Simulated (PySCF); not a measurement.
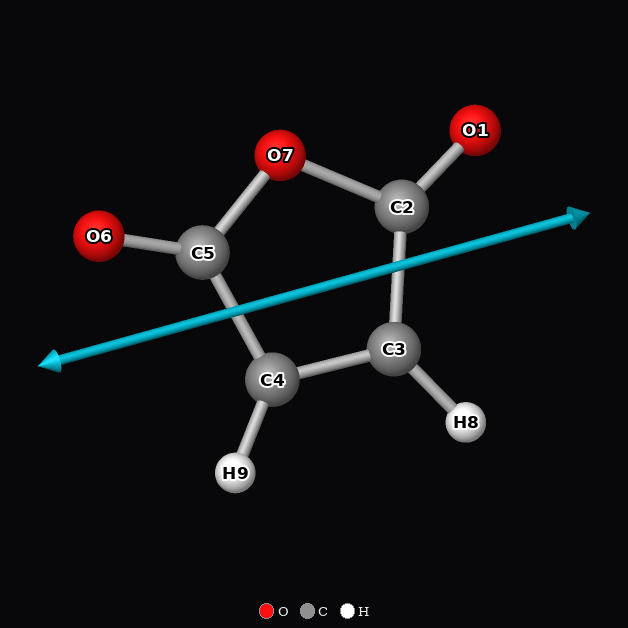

The double arrow shows the direction of the transition dipole to excited singlet state 4 (its length means nothing). Geometry: a frame of a GFN2-xTB molecular-dynamics simulation, not a minimum. Properties computed with TDDFT PBE0/def2-SVPD, vertical, gas phase, core orbitals frozen in the response (PySCF 2.14.0).

How is the transition polarised?

Answer. Nearly parallel to the C3–C4 bond.

Where does the transition lie, and how strong is it?

Answer. 6.09 eV (204 nm), oscillator strength 0.32, mainly HOMO−2 → LUMO (weight 0.71); transition dipole 3.72 D.

The TDDFT PBE0/def2-SVPD run behind this (9 atoms in its input) took 11 s of wall time on one thread of Intel Xeon Platinum 8488C, with a peak memory of 0.72 GiB. The host was shared with other jobs, which can slow a run.
